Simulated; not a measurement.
# Pd2Br: one candidate structure

Where does Pd2Br go from the start given, CaCl2 type (Pnnm, No. 58)?

Program: an electronic-structure code. Level of theory: DFT PBE, scalar-relativistic, plane waves, PAW. These are calculated values, not measurements.

1 further run of the same task is left out (set aside as unsound or not needed).

### Step 1. The system as given

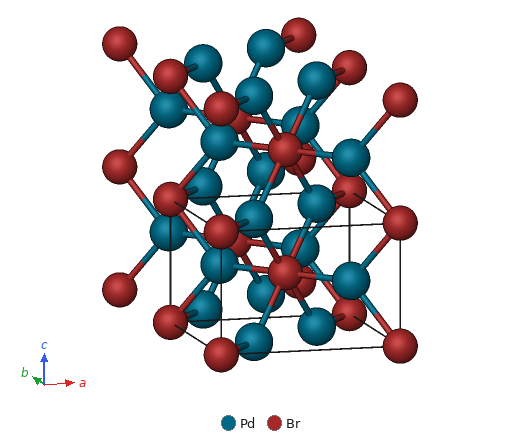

The starting structure, seen slightly off an axis (palladium blue, bromine red). 1×2×2 cells are drawn. Atoms on the faces are drawn again on the opposite ones.

Structure file:

```cif
data_structure
_symmetry_space_group_name_H-M 'Pnnm'
_symmetry_Int_Tables_number 58
_cell_length_a 5.6103
_cell_length_b 5.7811
_cell_length_c 3.7761
_cell_angle_alpha 90.000
_cell_angle_beta 90.000
_cell_angle_gamma 90.000
_cell_volume 122.47
loop_
_atom_site_label
_atom_site_type_symbol
_atom_site_symmetry_multiplicity
_atom_site_Wyckoff_symbol
_atom_site_fract_x
_atom_site_fract_y
_atom_site_fract_z
_atom_site_occupancy
Pd1 Pd 4 g 0.22500 0.82500 0.50000 1
Br1 Br 2 a 0.50000 0.50000 0.50000 1
```

### Step 2. Probe: one point at the start

Contents of input.yaml:

```yaml
crystal:
  lattice:
    - [5.6102520985, 0.0, 0.0]
    - [0.0, 5.7810770822, 0.0]
    - [0.0, 0.0, 3.7761312201]
  atoms:
    - { symbol: Pd, position: [0.225, 0.825, 0.5] }
    - { symbol: Pd, position: [0.725, 0.675, 0.0] }
    - { symbol: Pd, position: [0.775, 0.175, 0.5] }
    - { symbol: Pd, position: [0.275, 0.325, 0.0] }
    - { symbol: Br, position: [0.5, 0.5, 0.5] }
    - { symbol: Br, position: [0.0, 0.0, 0.0] }
basis:
  ecutwfc: 420
kpoints:
  mp_grid: { grid: [4, 4, 6] }
hamiltonian:
  xc: pbe
scf:
  occupations: { method: gaussian, width: 0.1 }
  lower_state_search: "off"
output:
  forces: true
  stress: true
  eigenvalues: true
```

Run with:

```console
dft run input.yaml --threads 1 --pin off --max-ram 2560MiB --backend cpu --events-out ev --progress --plain --runs-dir out
```

Output (excerpt; [...] marks lines left out):

```text
[...]
SCF converged after 7 iterations
Free energy (F): -33454.023075 eV
[...]
E sigma→0 (E₀):  -33453.996864 eV
Entropy (-TS):   -0.052423 eV (-8.737 meV/atom)
Fermi energy:    11.976544 eV
[...]
--- Forces (eV/Å), atoms counted from 1 ---
  atom   1  Pd     0.19393306     0.11086124     0.00000000
  atom   2  Pd     0.19393306    -0.11086124     0.00000000
  atom   3  Pd    -0.19393306    -0.11086124     0.00000000
  atom   4  Pd    -0.19393306     0.11086124     0.00000000
  atom   5  Br     0.00000000     0.00000000     0.00000000
  atom   6  Br     0.00000000     0.00000000     0.00000000
[...]
--- Stress (GPa, compression-positive) ---
        5.712892       0.000000       0.000000
        0.000000       7.426464       0.000000
        0.000000       0.000000      11.091309
  P = ⅓ Tr σ = 8.0769 GPa (80.769 kbar)
--- Band table (eV; the first three rows and the last of 36) ---
[...]
```

Wall time 9.7 s (1 thread of Intel Xeon Platinum 8488C (Sapphire Rapids), shared host); peak memory 0.49 GiB.

Read-out: pressure 8.1 GPa, largest force 0.22 eV/Å, gap on this mesh none (metal). Stress or forces are large, so a loose relaxation on a coarse mesh comes first.

### Step 3. Rough relaxation on the coarse mesh

Edit input.yaml of step 2 so:

```diff
@@ -15,3 +15,3 @@
 kpoints:
-  mp_grid: { grid: [4, 4, 6] }
+  mp_grid: { grid: [4, 4, 4] }
 hamiltonian:
@@ -25 +25,6 @@
   eigenvalues: true
+relax:
+  adjacent_minimum: "off"
+  f_tol: 0.04
+  max_steps: 70
+  cell: { stress_tol: 0.4 }
```

Run with:

```console
dft run input.yaml --threads 1 --pin off --max-ram 2560MiB --backend cpu --events-out ev --progress --plain --runs-dir out
```

Output:

```text
Warning: RAYON_NUM_THREADS=1 ignored (pool sized by the plan → 1); use --threads N
Engine: dft, x86_64-unknown-linux-gnu
Pseudopotentials: kind: paw
Pseudopotential: Pd, paw, valence charge 18, recommended cutoff 420 eV (normal), Pd.paw
Pseudopotential: Br, paw, valence charge 7, recommended cutoff 420 eV (normal), Br.paw
Functional definition: PBE
  parameter kappa = 0.804
  parameter beta = 0.06672455060314922
  exchange = pbe_x(kappa = kappa, mu = beta*pi^2/3)
  correlation = pbe_c(beta = beta)
Crystal: 6 atoms, lattice volume = 122.472 Å³
Basis set: ecut = 420 eV, 2409 PW (Γ), exchange–correlation on 80×80×54 points (8 copies of the dense FFT grid, shifted against one another)
Bands: 52, of which v1, the nominal top of the filled ones, is band 43 counted from 1 (42 counted from 0)
Symmetry: 8 space group operations
Space group: Pnnm (ITA 58), of the structure as read, at distance tolerance 5.0e-5 Å
k-points: 27 of 64
Non-local potential: Pd, projectors of the file, l = 0: 2, l = 1: 2, l = 2: 2, l = 3: 1
Non-local potential: Br, projectors of the file, l = 0: 2, l = 1: 2, l = 2: 2
PAW form: soft (Blöchl's): semilocal exchange-correlation on the pseudo side does not see the compensation charge
PAW one-centre angular grid: Pd, 590 points (default); XC on 64 Gauss nodes
PAW one-centre angular grid: Br, 110 points (default); XC on 64 Gauss nodes
Initial density: superposition of atomic densities (neutral atoms: chi_scale 0, normalization atom), corrected by the library's trained network
Initial wavefunctions: pseudopotential atomic-orbital guess
Functional: x = pbe(κ = 0.804, μ = 0.2195149727645171), c = pbe(β = 0.06672455060314922)
SCF iter   1: F=—  HF=-33454.087854 eV  |F-HF|=—  |Δ(HF+E_count)|=         —  Δρ=5.94e-3  dr2=9.56e-3  ethr=1.77e-3  ⟨swp⟩=6.9  Hψ=5682  notcnv=0  defer=32
preconditioner: auto → LDOS  [metal: Δε(μ)=0.045 eV  Ē_g=8.276 eV  σ=0.100 eV  W_gap=0.25  n_scr=38 (ndim 8)  ℏωp=24.7 eV  f_vac=0.017  D(μ)=8.16/eV (n_scr^D=76)  β→1.0]
SCF iter   2: F=—  HF=-33454.089817 eV  |F-HF|=—  |Δ(HF+E_count)|=   1.96e-3  Δρ=8.96e-4  dr2=6.92e-4  ethr=1.11e-5  ⟨swp⟩=2.8  Hψ=3122  notcnv=0  defer=42
SCF iter   3: F=—  HF=-33454.089733 eV  |F-HF|=—  |Δ(HF+E_count)|=   8.37e-5  Δρ=4.20e-4  dr2=2.39e-4  ethr=8.04e-7  ⟨swp⟩=2.1  Hψ=2374  notcnv=0  defer=42
SCF iter   4: F=—  HF=-33454.089664 eV  |F-HF|=—  |Δ(HF+E_count)|=   6.93e-5  Δρ=1.43e-4  dr2=3.35e-5  ethr=2.78e-7  ⟨swp⟩=2.0  Hψ=1997  notcnv=0  defer=42
SCF iter   5: F=—  HF=-33454.089678 eV  |F-HF|=—  |Δ(HF+E_count)|=   1.43e-5  Δρ=7.13e-5  dr2=9.86e-6  ethr=3.90e-8  ⟨swp⟩=2.4  Hψ=2089  notcnv=0  defer=42
SCF iter   6: F=—  HF=-33454.089676 eV  |F-HF|=—  |Δ(HF+E_count)|=   2.71e-6  Δρ=2.74e-5  dr2=1.19e-6  ethr=1.15e-8  ⟨swp⟩=2.2  Hψ=2052  notcnv=0  defer=42
SCF iter   7: F=-33454.089675 eV  HF=-33454.089675 eV  |F-HF|=3.60e-8  |Δ(HF+E_count)|=   2.81e-7  Δρ=7.56e-6  dr2=5.48e-8  ethr=1.16e-10  ⟨swp⟩=9.1  Hψ=7035  notcnv=0
SCF 1 converged in 7 iterations: F = -33454.089675 eV  dr2 = 5.48e-8
relax step   1: F+E_penalty+E_count = -33454.08967538 eV  Δ(F+E_penalty+E_count) = +0.000e0 eV  max|allowed force component| = 1.629e-1 eV/Å  Δτ_max = 0.0000 Å  P = +7.929 GPa  Ω = 122.472 Å³  (7 SCF iters, dr2 threshold 1.00e-7 eV, accepted)
[... from here on, the SCF cycles and remarks between the steps are left out ...]
relax step   2: F+E_penalty+E_count = -33454.46858699 eV  Δ(F+E_penalty+E_count) = -3.789e-1 eV  max|allowed force component| = 2.151e-1 eV/Å  Δτ_max = 0.0403 Å  P = +1.200 GPa  Ω = 131.945 Å³  energy of the carried Pulay correction = -2.754e-3 eV  (7 SCF iters, dr2 threshold 6.00e-7 eV, accepted)
relax step   3: F+E_penalty+E_count = -33454.70670348 eV  Δ(F+E_penalty+E_count) = -2.381e-1 eV  max|allowed force component| = 2.412e-1 eV/Å  Δτ_max = 0.0764 Å  P = -0.711 GPa  Ω = 133.714 Å³  energy of the carried Pulay correction = -3.246e-3 eV  (7 SCF iters, dr2 threshold 6.00e-7 eV, accepted)
relax step   4: F+E_penalty+E_count = -33454.96562722 eV  Δ(F+E_penalty+E_count) = -2.589e-1 eV  max|allowed force component| = 1.025e-1 eV/Å  Δτ_max = 0.0848 Å  P = -1.071 GPa  Ω = 132.010 Å³  energy of the carried Pulay correction = -2.772e-3 eV  (7 SCF iters, dr2 threshold 6.00e-7 eV, accepted)
relax step   5: F+E_penalty+E_count = -33455.07479862 eV  Δ(F+E_penalty+E_count) = -1.092e-1 eV  max|allowed force component| = 2.866e-1 eV/Å  Δτ_max = 0.0609 Å  P = -0.135 GPa  Ω = 128.392 Å³  energy of the carried Pulay correction = -1.745e-3 eV  (7 SCF iters, dr2 threshold 6.00e-7 eV, accepted)
relax step   6: F+E_penalty+E_count = -33455.19202896 eV  Δ(F+E_penalty+E_count) = -1.172e-1 eV  max|allowed force component| = 3.587e-1 eV/Å  Δτ_max = 0.0914 Å  P = +1.025 GPa  Ω = 124.441 Å³  energy of the carried Pulay correction = -5.898e-4 eV  (8 SCF iters, dr2 threshold 6.00e-7 eV, accepted)
relax step   7: F+E_penalty+E_count = -33455.19417130 eV  Δ(F+E_penalty+E_count) = -2.142e-3 eV  max|allowed force component| = 7.103e-1 eV/Å  Δτ_max = 0.1187 Å  P = +2.827 GPa  Ω = 120.835 Å³  energy of the carried Pulay correction = +4.977e-4 eV  (7 SCF iters, dr2 threshold 6.00e-7 eV, accepted)
relax step   8: F+E_penalty+E_count = -33455.52172942 eV  Δ(F+E_penalty+E_count) = -3.276e-1 eV  max|allowed force component| = 3.225e-1 eV/Å  Δτ_max = 0.1256 Å  P = +2.953 GPa  Ω = 116.046 Å³  energy of the carried Pulay correction = +1.993e-3 eV  (7 SCF iters, dr2 threshold 6.00e-7 eV, accepted)
relax step   9: F+E_penalty+E_count = -33455.73811377 eV  Δ(F+E_penalty+E_count) = -2.164e-1 eV  max|allowed force component| = 9.762e-2 eV/Å  Δτ_max = 0.0769 Å  P = -0.740 GPa  Ω = 115.436 Å³  energy of the carried Pulay correction = +2.188e-3 eV  (7 SCF iters, dr2 threshold 6.00e-7 eV, accepted)
relax step  10: F+E_penalty+E_count = -33455.82926001 eV  Δ(F+E_penalty+E_count) = -9.115e-2 eV  max|allowed force component| = 7.485e-2 eV/Å  Δτ_max = 0.0514 Å  P = +0.454 GPa  Ω = 109.461 Å³  energy of the carried Pulay correction = +4.150e-3 eV  (7 SCF iters, dr2 threshold 6.00e-7 eV, accepted)
relax step  11: F+E_penalty+E_count = -33455.84105885 eV  Δ(F+E_penalty+E_count) = -1.180e-2 eV  max|allowed force component| = 9.984e-3 eV/Å  Δτ_max = 0.0803 Å  P = +0.369 GPa  Ω = 109.274 Å³  energy of the carried Pulay correction = +4.213e-3 eV  (6 SCF iters, dr2 threshold 6.00e-7 eV, accepted)
relax step  12: F+E_penalty+E_count = -33455.84106611 eV  Δ(F+E_penalty+E_count) = -7.266e-6 eV  max|allowed force component| = 7.111e-3 eV/Å  Δτ_max = 0.0078 Å  P = -0.479 GPa  Ω = 109.591 Å³  energy of the carried Pulay correction = +4.106e-3 eV  (6 SCF iters, dr2 threshold 6.00e-7 eV, accepted)
relax step  13: F+E_penalty+E_count = -33455.84187388 eV  Δ(F+E_penalty+E_count) = -8.078e-4 eV  max|allowed force component| = 5.521e-3 eV/Å  Δτ_max = 0.0006 Å  P = +0.049 GPa  Ω = 109.266 Å³  energy of the carried Pulay correction = +4.216e-3 eV  (6 SCF iters, dr2 threshold 6.00e-7 eV, accepted)
relax step  14: F+E_penalty+E_count = -33456.04584168 eV  Δ(F+E_penalty+E_count) = -2.040e-1 eV  max|allowed force component| = 4.030e-3 eV/Å  Δτ_max = 0.0000 Å  P = +3.177 GPa  Ω = 109.266 Å³  stress off target by 6.13e0 GPa  SCF on the basis re-selected at this cell (its energy is not comparable with the rows above)  (6 SCF iters)
relax step  15: F+E_penalty+E_count = -33456.13390223 eV  Δ(F+E_penalty+E_count) = -8.806e-2 eV  max|allowed force component| = 7.666e-3 eV/Å  Δτ_max = 0.0217 Å  P = +2.187 GPa  Ω = 108.504 Å³  energy of the carried Pulay correction = +8.309e-5 eV  (6 SCF iters, dr2 threshold 6.00e-7 eV, accepted)
relax step  16: F+E_penalty+E_count = -33456.17894087 eV  Δ(F+E_penalty+E_count) = -4.504e-2 eV  max|allowed force component| = 2.512e-2 eV/Å  Δτ_max = 0.0448 Å  P = -0.436 GPa  Ω = 110.701 Å³  energy of the carried Pulay correction = -6.420e-4 eV  (6 SCF iters, dr2 threshold 6.00e-7 eV, accepted)
relax step  17: F+E_penalty+E_count = -33456.19414104 eV  Δ(F+E_penalty+E_count) = -1.520e-2 eV  max|allowed force component| = 9.621e-3 eV/Å  Δτ_max = 0.0228 Å  P = -0.064 GPa  Ω = 109.967 Å³  energy of the carried Pulay correction = -4.828e-4 eV  (6 SCF iters, dr2 threshold 6.00e-7 eV, accepted)
relax step  18: F+E_penalty+E_count = -33456.25059074 eV  Δ(F+E_penalty+E_count) = -5.645e-2 eV  max|allowed force component| = 3.818e-2 eV/Å  Δτ_max = 0.0626 Å  P = +0.415 GPa  Ω = 110.549 Å³  energy of the carried Pulay correction = -6.939e-4 eV  (7 SCF iters, dr2 threshold 6.00e-7 eV, accepted)
relax step  19: F+E_penalty+E_count = -33456.31547105 eV  Δ(F+E_penalty+E_count) = -6.488e-2 eV  max|allowed force component| = 4.886e-2 eV/Å  Δτ_max = 0.0966 Å  P = +0.393 GPa  Ω = 112.090 Å³  energy of the carried Pulay correction = -1.138e-3 eV  (6 SCF iters, dr2 threshold 6.00e-7 eV, accepted)
relax step  20: F+E_penalty+E_count = -33456.36011549 eV  Δ(F+E_penalty+E_count) = -4.464e-2 eV  max|allowed force component| = 2.492e-2 eV/Å  Δτ_max = 0.0952 Å  P = +0.386 GPa  Ω = 113.304 Å³  energy of the carried Pulay correction = -1.476e-3 eV  (7 SCF iters, dr2 threshold 6.00e-7 eV, accepted)
relax step  21: F+E_penalty+E_count = -33456.35028603 eV  Δ(F+E_penalty+E_count) = +9.829e-3 eV  max|allowed force component| = 7.575e-2 eV/Å  Δτ_max = 0.0310 Å  P = -1.673 GPa  Ω = 117.273 Å³  energy of the carried Pulay correction = -2.338e-3 eV  (6 SCF iters, dr2 threshold 6.00e-7 eV, rejected (line search))
relax step  22: F+E_penalty+E_count = -33456.38025201 eV  Δ(F+E_penalty+E_count) = -2.014e-2 eV  max|allowed force component| = 1.229e-2 eV/Å  Δτ_max = 0.0976 Å  P = -0.083 GPa  Ω = 113.823 Å³  energy of the carried Pulay correction = -1.510e-3 eV  (8 SCF iters, accepted)
relax step  23: F+E_penalty+E_count = -33456.42432515 eV  Δ(F+E_penalty+E_count) = -4.407e-2 eV  max|allowed force component| = 1.306e-2 eV/Å  Δτ_max = 0.0000 Å  P = +0.727 GPa  Ω = 113.823 Å³  stress off target by 2.07e0 GPa  SCF on the basis re-selected at this cell (its energy is not comparable with the rows above)  (6 SCF iters)
relax step  24: F+E_penalty+E_count = -33456.44415251 eV  Δ(F+E_penalty+E_count) = -1.983e-2 eV  max|allowed force component| = 2.757e-2 eV/Å  Δτ_max = 0.0191 Å  P = -0.184 GPa  Ω = 115.696 Å³  energy of the carried Pulay correction = -5.723e-4 eV  (6 SCF iters, dr2 threshold 6.00e-7 eV, accepted)
relax step  25: F+E_penalty+E_count = -33456.45429768 eV  Δ(F+E_penalty+E_count) = -1.015e-2 eV  max|allowed force component| = 5.062e-2 eV/Å  Δτ_max = 0.0737 Å  P = +0.987 GPa  Ω = 116.690 Å³  energy of the carried Pulay correction = -9.256e-4 eV  (7 SCF iters, dr2 threshold 6.00e-7 eV, accepted)
relax step  26: F+E_penalty+E_count = -33456.45925779 eV  Δ(F+E_penalty+E_count) = -4.960e-3 eV  max|allowed force component| = 7.214e-3 eV/Å  Δτ_max = 0.0163 Å  P = -0.087 GPa  Ω = 117.388 Å³  energy of the carried Pulay correction = -1.185e-3 eV  (6 SCF iters, dr2 threshold 6.00e-7 eV, accepted)
relax step  27: F+E_penalty+E_count = -33456.45985608 eV  Δ(F+E_penalty+E_count) = -5.983e-4 eV  max|allowed force component| = 7.352e-3 eV/Å  Δτ_max = 0.0000 Å  P = -0.117 GPa  Ω = 117.388 Å³  stress off target by 1.94e-1 GPa  SCF on the basis re-selected at this cell (its energy is not comparable with the rows above)  (6 SCF iters)
basis re-selected at this cell: Δ(F+E_penalty+E_count) = -5.983e-4 eV, ΔP = -0.030 GPa vs the last step (what re-selecting the basis moved, of the pressure what is left beyond the Pulay correction that the steps carried, after the strain that the cell walked since its last selection, with what the two solves' SCF thresholds leave and, on support functions, any second-order correction that the steps lacked; it is no measure of the basis error at this ecutwfc). The dense FFT grid was sized anew with the basis: this SCF ran on 27×60×25 points, the steps before it on 25×60×25, so part of this shift can come from that change (see relax.cell in the input reference). This SCF's stress stands 1.94e-1 GPa from its target on what of the cell is left free (relax.cell.stress_tol is 4.00e-1 GPa) and its largest allowed force component is 7.35e-3 eV/Å (relax.f_tol is 4.00e-2 eV/Å): within both
SCF converged after 6 iterations
Free energy (F): -33456.459856 eV
Harris-Foulkes:  -33456.459856 eV  (|F-HF|=7.28e-12)
Internal energy: -33456.429593 eV  (E = F + TS)
E sigma→0 (E₀):  -33456.444724 eV
Entropy (-TS):   -0.030263 eV (-5.044 meV/atom)
Fermi energy:    12.414333 eV
--- Per-component energies (eV) ---
  E_band       = -984.878377
  E_kinetic    = 2323.885847
  E_local      = -10661.907134  (includes V_loc(G=0)·N_el)
  E_nonlocal   = 1017.267756
  E_hartree    = 4366.188839
  E_xc         = -1197.924615
  E_vxc        = -1046.341886  (∫ρ·V_xc dr)
  E_paw        = -19501.003935  (= ΣΔE_a)
  E_vpaw       = -1350.161294  (= ΣTr[D̂ρ^β])
  E_aug_tail   = 0.000831  (compensation charges beyond the density's cutoff)
  E_ewald      = -9802.937181
  E_smearing   = -0.030263  (= −TS)
  E_closure    = -0.000000  (closes the sum)
  Σ components = -33456.459856   (vs F -33456.459856, Δ=0.00e0)
--- Forces (eV/Å), atoms counted from 1 ---
  atom   1  Pd    -0.00126125    -0.00735161     0.00000000
  atom   2  Pd    -0.00126125     0.00735161     0.00000000
  atom   3  Pd     0.00126125     0.00735161     0.00000000
  atom   4  Pd     0.00126125    -0.00735161     0.00000000
  atom   5  Br     0.00000000     0.00000000     0.00000000
  atom   6  Br    -0.00000000     0.00000000     0.00000000
  max |Σ_I F_I| component: 4.34e-19 eV/Å
--- Stress (GPa, compression-positive) ---
       -0.116016       0.000000       0.000000
        0.000000      -0.040979       0.000000
        0.000000       0.000000      -0.194342
  P = ⅓ Tr σ = -0.1171 GPa (-1.171 kbar)
--- Band table (eV; the first three rows and the last of 27) ---
  k-point 0: bands = ["-71.2521", "-71.2520", "-71.2115", "-71.2115", "-37.1512", "-37.1503", "-37.1041", "-37.1038", "-37.0479", "-37.0471", "-36.9382", "-36.9364", "-36.9193", "-36.9192", "-36.8303", "-36.8295", "-4.1238", "-3.9163", "5.3344", "6.6869", "7.5886", "7.6968", "8.4941", "8.6713", "8.7999", "8.8997", "9.0732", "9.2623", "9.3779", "10.0152", "10.0714", "10.1506", "10.2560", "10.7611", "10.7752", "10.8515", "10.9355", "11.1266", "11.4491", "12.0605", "12.1322", "12.4912", "12.5541", "12.5856", "12.7223", "14.6556", "16.2722", "17.8868", "17.9629", "19.0730", "19.1097", "20.1243"]
[... 3 lines left out ...]
--- Relaxed structure (24 steps of the walk, 23 accepted, 3 SCFs on fresh bases) ---
  F+E_penalty+E_count = -33456.45985608 eV   max|allowed force component| = 7.352e-3 eV/Å   (the final SCF, on the basis selected at the relaxed cell)
  cell:  # Å, volume = 117.3878 Å³
    - [3.7854117489573684, 0.0, 0.0]
    - [0.0, 8.506284469734357, 0.0]
    - [0.0, 0.0, 3.645608990582287]
  atoms:
    - { symbol: Pd, position: [0.27728402065169555, 0.79403195248396, 0.5] }
    - { symbol: Pd, position: [0.7772840206516957, 0.7059680475160407, 0.0] }
    - { symbol: Pd, position: [0.7227159793483041, 0.20596804751604036, 0.5] }
    - { symbol: Pd, position: [0.22271597934830453, 0.2940319524839597, 0.0] }
    - { symbol: Br, position: [0.5, 0.5, 0.5] }
    - { symbol: Br, position: [2.5767164670440826e-20, 4.0009233603844946e-19, 0.0] }
```

Wall time 4 min (1 thread of Intel Xeon Platinum 8488C (Sapphire Rapids), shared host); peak memory 0.49 GiB.

Relaxation path:

| step | energy from step 1 (eV/cell) | largest force component (eV/Å) | pressure (GPa) | volume (Å³) |
| --- | --- | --- | --- | --- |
| 1 | 0.0000 | 0.1629 | 7.93 | 122.47 |
| 2 | -0.3789 | 0.2151 | 1.20 | 131.94 |
| 3 | -0.6170 | 0.2412 | -0.71 | 133.71 |
| 4 | -0.8760 | 0.1025 | -1.07 | 132.01 |
| 5 | -0.9851 | 0.2866 | -0.13 | 128.39 |
| 6 | -1.1024 | 0.3587 | 1.03 | 124.44 |
| 7 | -1.1045 | 0.7103 | 2.83 | 120.84 |
| 8 | -1.4321 | 0.3225 | 2.95 | 116.05 |
| 9 | -1.6484 | 0.0976 | -0.74 | 115.44 |
| 10 | -1.7396 | 0.0748 | 0.45 | 109.46 |
| 11 | -1.7514 | 0.0100 | 0.37 | 109.27 |
| 12 | -1.7514 | 0.0071 | -0.48 | 109.59 |
| 13 | -1.7522 | 0.0055 | 0.05 | 109.27 |
| 14 | -1.9562 | 0.0040 | 3.18 | 109.27 |
| 15 | -2.0442 | 0.0077 | 2.19 | 108.50 |
| 16 | -2.0893 | 0.0251 | -0.44 | 110.70 |
| 17 | -2.1045 | 0.0096 | -0.06 | 109.97 |
| 18 | -2.1609 | 0.0382 | 0.42 | 110.55 |
| 19 | -2.2258 | 0.0489 | 0.39 | 112.09 |
| 20 | -2.2704 | 0.0249 | 0.39 | 113.30 |
| 21 | -2.2606 | 0.0758 | -1.67 | 117.27 |
| 22 | -2.2906 | 0.0123 | -0.08 | 113.82 |
| 23 | -2.3346 | 0.0131 | 0.73 | 113.82 |
| 24 | -2.3545 | 0.0276 | -0.18 | 115.70 |
| 25 | -2.3646 | 0.0506 | 0.99 | 116.69 |
| 26 | -2.3696 | 0.0072 | -0.09 | 117.39 |
| 27 | -2.3702 | 0.0074 | -0.12 | 117.39 |

Step 1 is the start. Steps 14, 23, 27 each repeat the geometry before them on a plane-wave basis chosen anew, so the energy can jump there without any move. Step 21 was tried and not accepted.

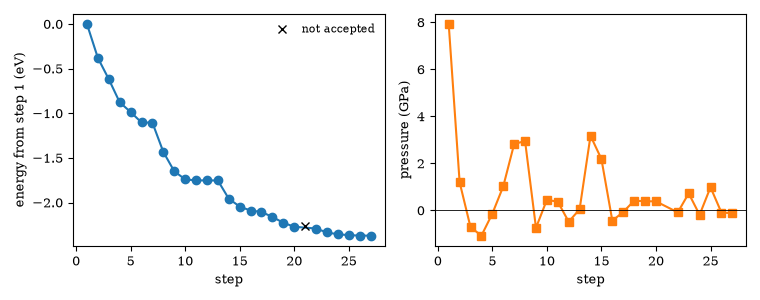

Energy and pressure along the relaxation.

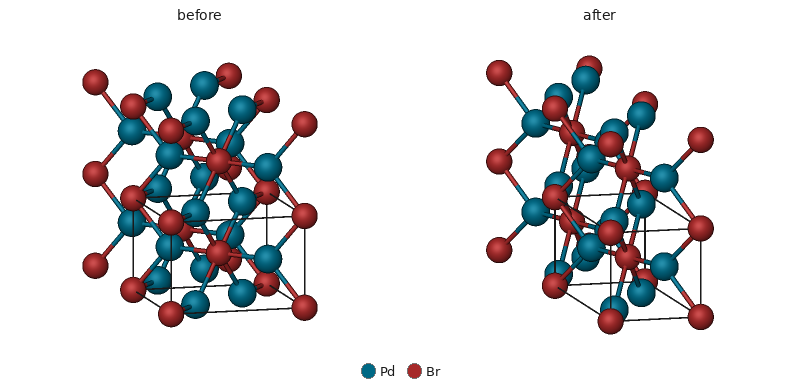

Before and after, at one scale.

|  | before | after | change |
| --- | --- | --- | --- |
| a (Å) | 5.610 | 3.785 | -32.5 % |
| b (Å) | 5.781 | 8.506 | +47.1 % |
| c (Å) | 3.776 | 3.646 | -3.5 % |
| volume (Å³/atom) | 20.41 | 19.56 | -4.2 % |
| shortest distance (Å) | 2.431 | 2.639 | +8.6 % |
| space group (0.01 Å) | Pnnm | Pnnm | same |

Forces and stress were held to the start's 8 operations: a distortion of lower symmetry was not tested.

[end of part 1 of 3]
